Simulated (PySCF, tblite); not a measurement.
# C₂H₄F₂O: metal-cation adducts, part 2 of 3

tblite 0.8.0 and PySCF 2.14.0. Atoms count from 0. Earlier steps stand in the parts before.

## (8) Relaxing the molecule at PBE0-D3(BJ)/def2-SVP

This step treats C₂H₄F₂KO+, `COC(F)F.[K+]`.

The job: settings as JSON, then the geometry in Å.

```
{"job": {"xc": "PBE0", "basis": "def2-SVP", "d3": "d3bj", "grid": 1, "kind": "geom"}, "charge": 1, "multiplicity": 1}
C      1.030015    -0.287890     0.486239
O     -0.045681    -0.537666    -0.439251
C     -0.798419     0.515182    -0.749995
F     -0.385235     1.047931    -1.958016
F     -2.048023     0.073474    -1.045233
H      1.761886     0.395283     0.050579
H      0.643850     0.114444     1.424176
H      1.491406    -1.254584     0.668993
H     -0.854506     1.334312    -0.015981
K     -1.075927    -1.102918    -2.950378
```

The log of the run:

```text
step   0  E = -952.42512999  max force = 0.019201
step   1  E = -952.43262055  max force = 0.004262
step   2  E = -952.43291207  max force = 0.003948
step   3  E = -952.43319212  max force = 0.002494
step   4  E = -952.43330140  max force = 0.001727
step   5  E = -952.43333317  max force = 0.000579
step   6  E = -952.43021172  max force = 0.017067
step   7  E = -952.43225665  max force = 0.010303
step   8  E = -952.43323405  max force = 0.006204
step   9  E = -952.43267493  max force = 0.007658
step  10  E = -952.43321855  max force = 0.005753
step  11  E = -952.43337827  max force = 0.001979
step  12  E = -952.43343458  max force = 0.000611
step  13  E = -952.43345567  max force = 0.000480
step  14  E = -952.43345378  max force = 0.000552
step  15  E = -952.43345486  max force = 0.000455
step  16  E = -952.43345855  max force = 0.000241
optimisation converged
```

Run time: 77 s. Hardware: 1 thread of Arm Neoverse V1, shared host; peak memory 0.47 GiB.

Along the way: (the energy doesn't fall at every step)

| step | energy from step 0 (eV) | largest force component (eV/Å) |
| --- | --- | --- |
| 0 | 0.0000 | 0.9874 |
| 1 | -0.2038 | 0.2192 |
| 2 | -0.2118 | 0.2030 |
| 3 | -0.2194 | 0.1282 |
| 4 | -0.2224 | 0.0888 |
| 5 | -0.2232 | 0.0298 |
| 6 | -0.1383 | 0.8776 |
| 7 | -0.1939 | 0.5298 |
| 8 | -0.2205 | 0.3190 |
| 9 | -0.2053 | 0.3938 |
| 10 | -0.2201 | 0.2958 |
| 11 | -0.2244 | 0.1018 |
| 12 | -0.2260 | 0.0314 |
| 13 | -0.2266 | 0.0247 |
| 14 | -0.2265 | 0.0284 |
| 15 | -0.2265 | 0.0234 |
| 16 | -0.2266 | 0.0124 |

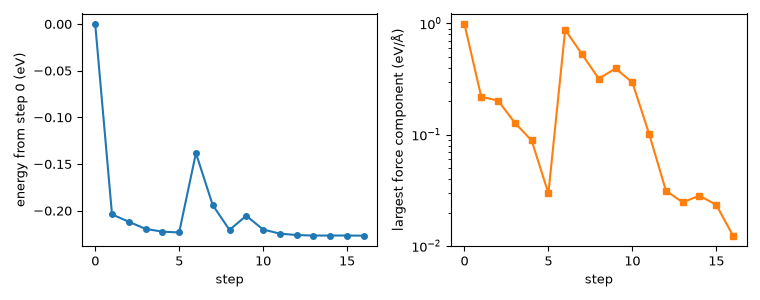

Energy and largest force along the relaxation.

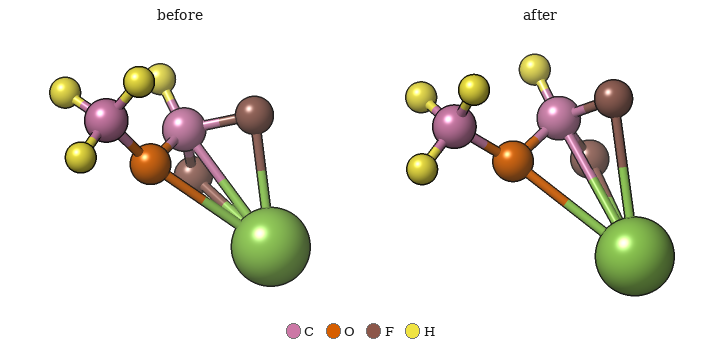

The geometry before (left) and after (right).

Close pairs (by a distance rule), those that changed most:

| bond | before (Å) | after (Å) | change (Å) |
| --- | --- | --- | --- |
| F3–K9 | 2.467 | 2.961 | +0.493 |
| C2–K9 | 2.745 | 3.070 | +0.325 |
| F4–K9 | 2.441 | 2.728 | +0.287 |
| O1–K9 | 2.772 | 2.884 | +0.112 |
| C2–F3 | 1.383 | 1.360 | -0.023 |
| O1–C2 | 1.331 | 1.346 | +0.015 |
| C0–H6 | 1.091 | 1.101 | +0.009 |
| C0–O1 | 1.441 | 1.431 | -0.009 |

The next job starts from the end point, and lists it.

| at the end point | value |
| --- | --- |
| point group (found at 0.08 Å tolerance) | C1 |
| rotational constants (GHz, main isotopes) | 3.587, 1.717, 1.467 |

## (9) Single point (C2H4F2KO+): wB97X-D3(BJ)/def2-TZVP

Geometry: PBE0-D3(BJ)/def2-SVP.

The job: settings as JSON, then the geometry in Å.

```
{"job": {"kind": "sp", "xc": "wB97X", "basis": "def2-TZVP", "d3": "d3bj", "grid": 2}, "charge": 1, "multiplicity": 1}
C      0.655034    -0.396867     0.714041
O     -0.188802    -0.466751    -0.440091
C     -0.596546     0.709341    -0.952681
F      0.282270     1.115457    -1.907982
F     -1.749470     0.461066    -1.616006
H      1.597983     0.118266     0.478302
H      0.134077     0.117950     1.535605
H      0.862776    -1.429906     1.011694
H     -0.742135     1.521455    -0.222060
K     -0.533004    -1.456372    -3.127499
```

The log of the run:

```text
coarse grid: 10328 points
cycle   1  E = -953.3648572379  dE =  9.776e-01  |g| = 9.266e-01  |ddm| = 2.194e+00
cycle   2  E = -953.3750852689  dE = -1.023e-02  |g| = 9.924e-01  |ddm| = 8.213e-01
cycle   3  E = -953.5172507090  dE = -1.422e-01  |g| = 5.027e-02  |ddm| = 3.772e-01
cycle   4  E = -953.5177244198  dE = -4.737e-04  |g| = 2.016e-02  |ddm| = 4.572e-02
cycle   5  E = -953.5178048641  dE = -8.044e-05  |g| = 4.900e-03  |ddm| = 1.817e-02
cycle   6  E = -953.5178091376  dE = -4.273e-06  |g| = 2.348e-03  |ddm| = 4.288e-03
final grid: 91000 points
cycle   7  E = -953.5187827700  dE = -1.148e-04  |g| = 5.828e-03  |ddm| = 3.575e-02
cycle   8  E = -953.5187839745  dE = -1.205e-06  |g| = 5.063e-03  |ddm| = 4.877e-03
cycle   9  E = -953.5187873534  dE = -3.379e-06  |g| = 7.803e-04  |ddm| = 2.117e-03
cycle  10  E = -953.5187874459  dE = -9.240e-08  |g| = 2.372e-04  |ddm| = 4.916e-04
cycle  11  E = -953.5187874575  dE = -1.169e-08  |g| = 3.629e-05  |ddm| = 1.486e-04
cycle  12  E = -953.5187874579  dE = -3.274e-10  |g| = 2.142e-05  |ddm| = 4.027e-05
converged SCF energy = -953.5187874579
```

It took 15 s on 1 thread of Arm Neoverse V1, shared host; peak memory 0.97 GiB.

## (10) Optimising the geometry with GFN2-xTB

This step treats C2H4F2KO+, `COC(F)F.[K+]`.

The job: settings as JSON, then the geometry in Å.

```
{"job": {"kind": "relax", "xc": "GFN2-xTB", "basis": "xTB"}, "charge": 1, "multiplicity": 1}
C      1.057100    -0.234300     0.524500
O     -0.301900    -0.632000     0.318800
C     -1.012000     0.165500    -0.437200
F     -0.600900     0.150300    -1.743700
F     -2.285100    -0.278900    -0.407000
H      1.600100    -0.267300    -0.421300
H      1.091500     0.803900     0.926800
H      1.504200    -0.909800     1.256600
H     -0.996200     1.226500    -0.115700
K     -1.369800    -2.784100     1.847600
```

The log of the run:

```text
step      E/eV     max force
  0    -535.83542    2.247
  1    -535.90859    0.394
  2    -535.91444    0.240
  3    -535.91975    0.270
  4    -535.92540    0.247
  5    -535.93077    0.228
  6    -535.93799    0.316
  7    -535.94892    0.442
  8    -535.96403    0.596
  9    -535.98113    0.554
 10    -535.99856    0.388
 11    -536.01598    0.389
 12    -536.03546    0.596
 13    -536.05673    0.625
 14    -536.07141    0.397
 15    -536.08029    0.247
 16    -536.08666    0.265
 17    -536.09366    0.347
 18    -536.10093    0.301
 19    -536.10773    0.241
 20    -536.11457    0.246
 21    -536.12415    0.386
 22    -536.13482    0.382
 23    -536.14465    0.270
 24    -536.15048    0.183
 25    -536.15497    0.191
 26    -536.15791    0.177
 27    -536.15968    0.106
 28    -536.16087    0.102
 29    -536.16223    0.130
 30    -536.16404    0.155
 31    -536.16615    0.156
 32    -536.16863    0.153
 33    -536.17161    0.204
 34    -536.17488    0.189
 35    -536.17776    0.148
 36    -536.17958    0.122
 37    -536.18066    0.095
 38    -536.18153    0.086
 39    -536.18220    0.062
 40    -536.18261    0.058
 41    -536.18293    0.060
 42    -536.18329    0.060
 43    -536.18372    0.061
 44    -536.18414    0.067
 45    -536.18455    0.084
 46    -536.18510    0.108
 47    -536.18601    0.123
 48    -536.18725    0.116
 49    -536.18818    0.073
 50    -536.18856    0.037
 51    -536.18863    0.036
 52    -536.18867    0.011
 53    -536.18869    0.010
```

Along the way: (not every step is listed)

| step | energy from step 0 (eV) | largest force (eV/Å) |
| --- | --- | --- |
| 0 | 0.0000 | 2.2474 |
| 1 | -0.0732 | 0.3940 |
| 2 | -0.0790 | 0.2403 |
| 3 | -0.0843 | 0.2702 |
| 4 | -0.0900 | 0.2472 |
| 5 | -0.0954 | 0.2276 |
| 6 | -0.1026 | 0.3163 |
| 7 | -0.1135 | 0.4417 |
| 8 | -0.1286 | 0.5962 |
| 12 | -0.2000 | 0.5956 |
| 16 | -0.2512 | 0.2653 |
| 20 | -0.2791 | 0.2457 |
| 24 | -0.3151 | 0.1833 |
| 28 | -0.3255 | 0.1017 |
| 32 | -0.3332 | 0.1535 |
| 36 | -0.3442 | 0.1222 |
| 40 | -0.3472 | 0.0582 |
| 44 | -0.3487 | 0.0670 |
| 48 | -0.3518 | 0.1156 |
| 49 | -0.3528 | 0.0729 |
| 50 | -0.3531 | 0.0366 |
| 51 | -0.3532 | 0.0362 |
| 52 | -0.3533 | 0.0108 |
| 53 | -0.3533 | 0.0097 |

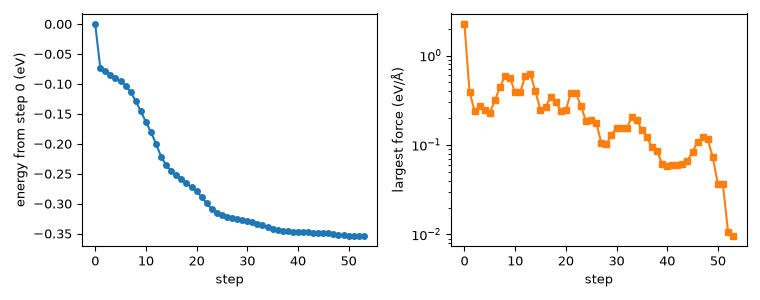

Energy and force, step by step.

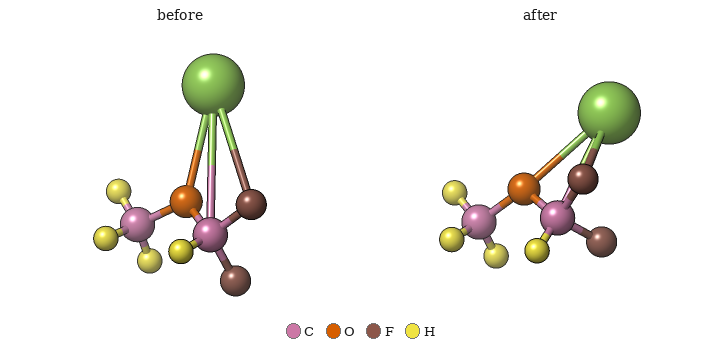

Before and after, at one scale.

Distances of close pairs at the start and the end, largest changes first:

| bond | before (Å) | after (Å) | change (Å) |
| --- | --- | --- | --- |
| F4–K9 | 3.492 | 2.366 | -1.127 |
| C2–K9 | 3.748 | 2.891 | -0.857 |
| O1–K9 | 2.848 | 2.700 | -0.148 |
| O1–C2 | 1.308 | 1.341 | +0.033 |
| C0–H6 | 1.114 | 1.092 | -0.022 |
| C2–F4 | 1.349 | 1.364 | +0.015 |
| C0–O1 | 1.431 | 1.441 | +0.011 |
| C2–F3 | 1.370 | 1.361 | -0.009 |

The end geometry stands in the next job.

## (11) Harmonic vibrations with GFN2-xTB

The job: settings as JSON, then the geometry in Å.

```
{"job": {"kind": "ir", "xc": "GFN2-xTB", "basis": "xTB"}, "charge": 1, "multiplicity": 1}
C      1.207730    -0.057268     0.587590
O     -0.126646    -0.602480     0.594827
C     -0.983272     0.007895    -0.237728
F     -0.961027    -0.574330    -1.467368
F     -2.241487    -0.254228     0.219767
H      1.668283    -0.184096    -0.393888
H      1.190642     0.998868     0.863318
H      1.764614    -0.619372     1.332582
H     -0.857452     1.096120    -0.363183
K     -1.974283    -2.571405     0.613551
```

The log of the run:

```text
mode    cm-1     km/mol
  1      27.7     11.04
  2      55.8      9.92
  3      72.2      9.45
  4     121.5     13.12
  5     160.0      0.99
  6     309.3      2.18
  7     438.0     24.38
  8     500.3      6.66
  9     604.9     22.66
 10     939.7    280.58
 11    1000.1     66.27
 12    1014.5    168.57
 13    1100.3    114.33
 14    1109.8     30.95
 15    1185.7    142.36
 16    1212.4     17.51
 17    1246.5     15.43
 18    1396.4     11.99
 19    1440.0     25.29
 20    1444.0     20.19
 21    2859.7      7.38
 22    2985.3      6.51
 23    2986.9      5.08
 24    3047.3      0.07
ZPE 163.041  H(298)-E 186.382  G(298)-E 75.953 kJ/mol  S 370.38 J/(mol K)
```

The strongest bands and the atoms that carry them (share of the mass-weighted mode):

| cm⁻¹ | km/mol | atoms |
| --- | --- | --- |
| 438 | 24.4 | F4 43 %, F3 25 %, C0 11 %, O1 11 % |
| 940 | 280.6 | C2 64 %, F3 23 % |
| 1000 | 66.3 | C0 30 %, O1 27 %, C2 20 %, H7 16 % |
| 1014 | 168.6 | C2 55 %, F4 21 % |
| 1100 | 114.3 | O1 26 %, H6 23 %, C0 20 %, H7 13 % |
| 1110 | 30.9 | H5 41 %, H6 19 %, C0 18 % |
| 1186 | 142.4 | O1 37 %, C2 32 %, H7 10 % |
| 1440 | 25.3 | H6 42 %, H7 39 %, H5 14 % |

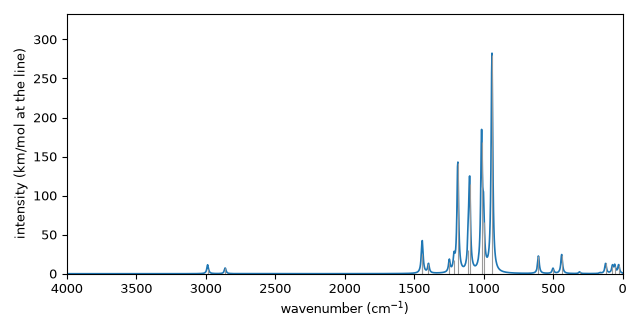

The infrared spectrum from these modes, unscaled. Lines are broadened to a width of 14 cm⁻¹ (Lorentzian).

## (12) Relaxing the molecule at PBE0-D3(BJ)/def2-SVP

This step treats C₂H₄F₂KO+, `COC(F)F.[K+]`.

The job, as its differences from that of step 11:

```diff
@@ -1,2 +1,2 @@
-{"job": {"kind": "ir", "xc": "GFN2-xTB", "basis": "xTB"}, "charge": 1, "multiplicity": 1}
+{"job": {"xc": "PBE0", "basis": "def2-SVP", "d3": "d3bj", "grid": 1, "kind": "geom"}, "charge": 1, "multiplicity": 1}
 C      1.207730    -0.057268     0.587590
```

The log of the run:

```text
step   0  E = -952.42762065  max force = 0.020494
step   1  E = -952.43301682  max force = 0.003449
step   2  E = -952.43315520  max force = 0.001714
step   3  E = -952.43319189  max force = 0.000645
step   4  E = -952.43324576  max force = 0.001570
step   5  E = -952.43328697  max force = 0.003546
step   6  E = -952.43322266  max force = 0.005343
step   7  E = -952.43325591  max force = 0.004857
step   8  E = -952.43332159  max force = 0.000879
step   9  E = -952.43333605  max force = 0.000770
step  10  E = -952.43335587  max force = 0.002075
step  11  E = -952.43337768  max force = 0.002796
step  12  E = -952.43339348  max force = 0.002410
step  13  E = -952.43340259  max force = 0.000778
step  14  E = -952.43330148  max force = 0.003606
step  15  E = -952.43338797  max force = 0.001895
step  16  E = -952.43338970  max force = 0.002102
step  17  E = -952.43340777  max force = 0.000741
step  18  E = -952.43341964  max force = 0.000515
step  19  E = -952.43342701  max force = 0.000671
step  20  E = -952.43342622  max force = 0.000590
step  21  E = -952.43342267  max force = 0.000411
step  22  E = -952.43342022  max force = 0.000362
optimisation converged
```

Wall time 98 s (1 thread of Arm Neoverse V1, shared host); peak memory 0.48 GiB.

Relaxation path: (the energy doesn't fall at every step)

| step | energy from step 0 (eV) | largest force component (eV/Å) |
| --- | --- | --- |
| 0 | 0.0000 | 1.0538 |
| 1 | -0.1468 | 0.1774 |
| 2 | -0.1506 | 0.0881 |
| 3 | -0.1516 | 0.0332 |
| 4 | -0.1531 | 0.0807 |
| 5 | -0.1542 | 0.1823 |
| 6 | -0.1524 | 0.2747 |
| 7 | -0.1533 | 0.2498 |
| 8 | -0.1551 | 0.0452 |
| 9 | -0.1555 | 0.0396 |
| 10 | -0.1561 | 0.1067 |
| 11 | -0.1567 | 0.1438 |
| 12 | -0.1571 | 0.1239 |
| 13 | -0.1573 | 0.0400 |
| 14 | -0.1546 | 0.1854 |
| 15 | -0.1569 | 0.0974 |
| 16 | -0.1570 | 0.1081 |
| 17 | -0.1575 | 0.0381 |
| 18 | -0.1578 | 0.0265 |
| 19 | -0.1580 | 0.0345 |
| 20 | -0.1580 | 0.0303 |
| 21 | -0.1579 | 0.0211 |
| 22 | -0.1578 | 0.0186 |

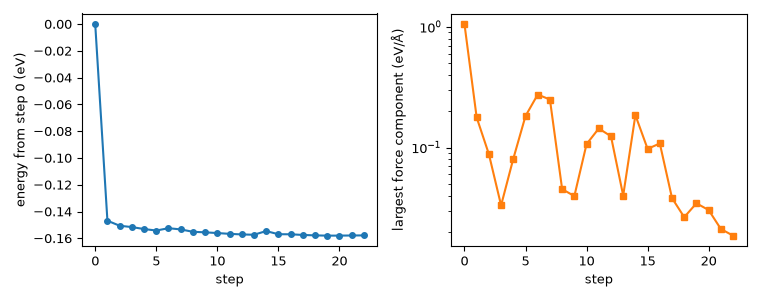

Energy and force, step by step.

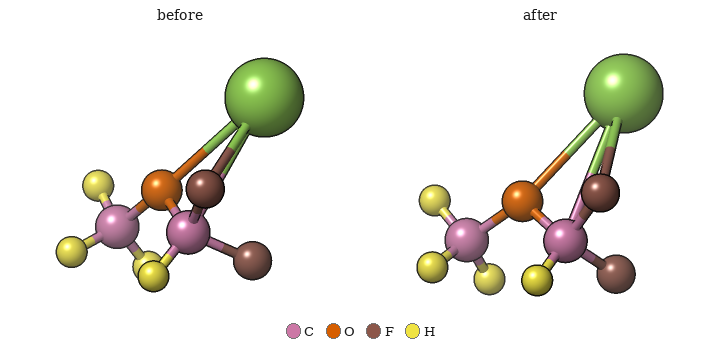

Before and after, at one scale.

Close pairs (by a distance rule), those that changed most:

| bond | before (Å) | after (Å) | change (Å) |
| --- | --- | --- | --- |
| F4–K9 | 2.366 | 2.696 | +0.330 |
| C2–K9 | 2.891 | 3.162 | +0.271 |
| O1–K9 | 2.700 | 2.776 | +0.076 |
| C2–F3 | 1.361 | 1.345 | -0.016 |
| O1–C2 | 1.341 | 1.355 | +0.014 |
| C0–O1 | 1.441 | 1.431 | -0.010 |
| C0–H6 | 1.092 | 1.101 | +0.009 |
| C0–H7 | 1.087 | 1.095 | +0.009 |

The next job starts from the end point, and lists it.

| at the end point | value |
| --- | --- |
| point group (found at 0.08 Å tolerance) | C1 |
| rotational constants (GHz, main isotopes) | 3.429, 1.741, 1.409 |

## (13) Single point (C₂H₄F₂KO+): wB97X-D3(BJ)/def2-TZVP

Geometry: PBE0-D3(BJ)/def2-SVP.

The job: settings as JSON, then the geometry in Å.

```
{"job": {"kind": "sp", "xc": "wB97X", "basis": "def2-TZVP", "d3": "d3bj", "grid": 2}, "charge": 1, "multiplicity": 1}
C      0.987608     0.307266     0.731020
O     -0.168913    -0.525643     0.602786
C     -1.004176    -0.211464    -0.417145
F     -0.544986    -0.729209    -1.569931
F     -2.165840    -0.856932    -0.147797
H      1.642247     0.202036    -0.146403
H      0.688106     1.359191     0.856063
H      1.516382    -0.023965     1.631232
H     -1.193076     0.867547    -0.544232
K     -1.067620    -3.147602     0.754395
```

The log of the run:

```text
coarse grid: 10328 points
cycle   1  E = -953.3647373465  dE =  9.784e-01  |g| = 9.289e-01  |ddm| = 2.203e+00
cycle   2  E = -953.3752469307  dE = -1.051e-02  |g| = 9.931e-01  |ddm| = 8.239e-01
cycle   3  E = -953.5176294333  dE = -1.424e-01  |g| = 5.068e-02  |ddm| = 3.772e-01
cycle   4  E = -953.5181073959  dE = -4.780e-04  |g| = 2.026e-02  |ddm| = 4.514e-02
cycle   5  E = -953.5181887791  dE = -8.138e-05  |g| = 4.912e-03  |ddm| = 1.818e-02
cycle   6  E = -953.5181931053  dE = -4.326e-06  |g| = 2.333e-03  |ddm| = 4.301e-03
final grid: 91000 points
cycle   7  E = -953.5187783845  dE = -1.254e-04  |g| = 6.506e-03  |ddm| = 3.059e-02
cycle   8  E = -953.5187793681  dE = -9.836e-07  |g| = 5.909e-03  |ddm| = 5.148e-03
cycle   9  E = -953.5187839819  dE = -4.614e-06  |g| = 7.892e-04  |ddm| = 2.439e-03
cycle  10  E = -953.5187840776  dE = -9.573e-08  |g| = 2.452e-04  |ddm| = 5.062e-04
cycle  11  E = -953.5187840899  dE = -1.230e-08  |g| = 3.772e-05  |ddm| = 1.559e-04
cycle  12  E = -953.5187840902  dE = -3.351e-10  |g| = 2.241e-05  |ddm| = 4.103e-05
converged SCF energy = -953.5187840902
```

Wall time 9.7 s (1 thread of Arm Neoverse V1, shared host); peak memory 0.95 GiB.

## (14) Optimising the geometry with GFN2-xTB

This step treats C₂H₄F₂NaO+, `COC(F)F.[Na+]`.

The job: settings as JSON, then the geometry in Å.

```
{"job": {"kind": "relax", "xc": "GFN2-xTB", "basis": "xTB"}, "charge": 1, "multiplicity": 1}
C      1.057100    -0.234300     0.524500
O     -0.301900    -0.632000     0.318800
C     -1.012000     0.165500    -0.437200
F     -0.600900     0.150300    -1.743700
F     -2.285100    -0.278900    -0.407000
H      1.600100    -0.267300    -0.421300
H      1.091500     0.803900     0.926800
H      1.504200    -0.909800     1.256600
H     -0.996200     1.226500    -0.115700
Na    -1.222700    -2.489700     1.641200
```

The log of the run:

```text
step      E/eV     max force
  0    -535.93453    2.369
  1    -536.02127    0.414
  2    -536.02831    0.320
  3    -536.03570    0.335
  4    -536.04691    0.362
  5    -536.05897    0.435
  6    -536.07606    0.469
  7    -536.10066    0.577
  8    -536.13022    0.788
  9    -536.15762    0.681
 10    -536.17891    0.330
 11    -536.19230    0.300
 12    -536.20563    0.458
 13    -536.21925    0.452
 14    -536.23133    0.356
 15    -536.24373    0.412
 16    -536.25548    0.459
 17    -536.26846    0.452
 18    -536.28555    0.323
 19    -536.29642    0.311
 20    -536.30501    0.292
 21    -536.31314    0.286
 22    -536.32064    0.260
 23    -536.32524    0.187
 24    -536.32825    0.129
 25    -536.33005    0.113
 26    -536.33142    0.106
 27    -536.33285    0.138
 28    -536.33454    0.134
 29    -536.33647    0.166
 30    -536.33884    0.162
 31    -536.34208    0.181
 32    -536.34626    0.237
 33    -536.35060    0.234
 34    -536.35379    0.138
 35    -536.35542    0.124
 36    -536.35642    0.105
 37    -536.35725    0.080
 38    -536.35784    0.069
 39    -536.35828    0.049
 40    -536.35873    0.059
 41    -536.35935    0.075
 42    -536.36015    0.081
 43    -536.36097    0.079
 44    -536.36162    0.069
 45    -536.36219    0.069
 46    -536.36280    0.072
 47    -536.36333    0.103
 48    -536.36364    0.055
 49    -536.36381    0.021
 50    -536.36386    0.016
 51    -536.36387    0.012
 52    -536.36388    0.005
```

Hardware: 1 thread of Arm Neoverse V1, shared host.

Along the way: (not every step is listed)

| step | energy from step 0 (eV) | largest force (eV/Å) |
| --- | --- | --- |
| 0 | 0.0000 | 2.3693 |
| 1 | -0.0867 | 0.4139 |
| 2 | -0.0938 | 0.3200 |
| 3 | -0.1012 | 0.3352 |
| 4 | -0.1124 | 0.3621 |
| 5 | -0.1244 | 0.4352 |
| 6 | -0.1415 | 0.4690 |
| 7 | -0.1661 | 0.5774 |
| 8 | -0.1957 | 0.7883 |
| 11 | -0.2578 | 0.2996 |
| 14 | -0.2968 | 0.3563 |
| 17 | -0.3339 | 0.4519 |
| 20 | -0.3705 | 0.2920 |
| 23 | -0.3907 | 0.1867 |
| 26 | -0.3969 | 0.1065 |
| 29 | -0.4019 | 0.1660 |
| 32 | -0.4117 | 0.2371 |
| 35 | -0.4209 | 0.1244 |
| 38 | -0.4233 | 0.0685 |
| 41 | -0.4248 | 0.0755 |
| 44 | -0.4271 | 0.0690 |
| 47 | -0.4288 | 0.1033 |
| 48 | -0.4291 | 0.0550 |
| 49 | -0.4293 | 0.0213 |
| 50 | -0.4293 | 0.0158 |
| 51 | -0.4293 | 0.0117 |
| 52 | -0.4293 | 0.0051 |

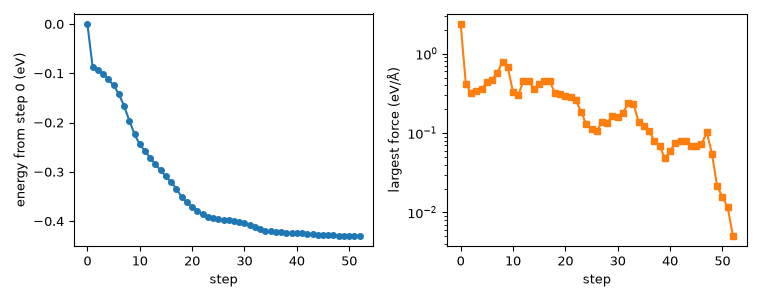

Energy and force, step by step.

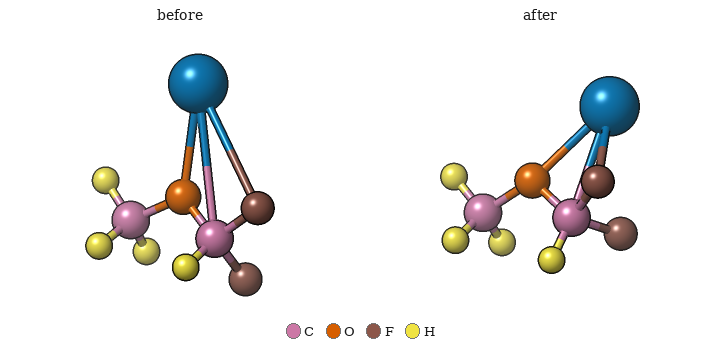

The geometry before (left) and after (right).

Close pairs (by a distance rule), those that changed most:

| bond | before (Å) | after (Å) | change (Å) |
| --- | --- | --- | --- |
| F4–Na9 | 3.196 | 2.127 | -1.069 |
| C2–Na9 | 3.378 | 2.557 | -0.822 |
| O1–Na9 | 2.459 | 2.321 | -0.138 |
| O1–C2 | 1.308 | 1.343 | +0.035 |
| C0–H6 | 1.114 | 1.092 | -0.022 |
| C2–F4 | 1.349 | 1.366 | +0.017 |
| C0–O1 | 1.431 | 1.446 | +0.015 |
| C2–F3 | 1.370 | 1.356 | -0.014 |

The final coordinates are the input of the step that follows.

(Continued in part 3 of 3.)
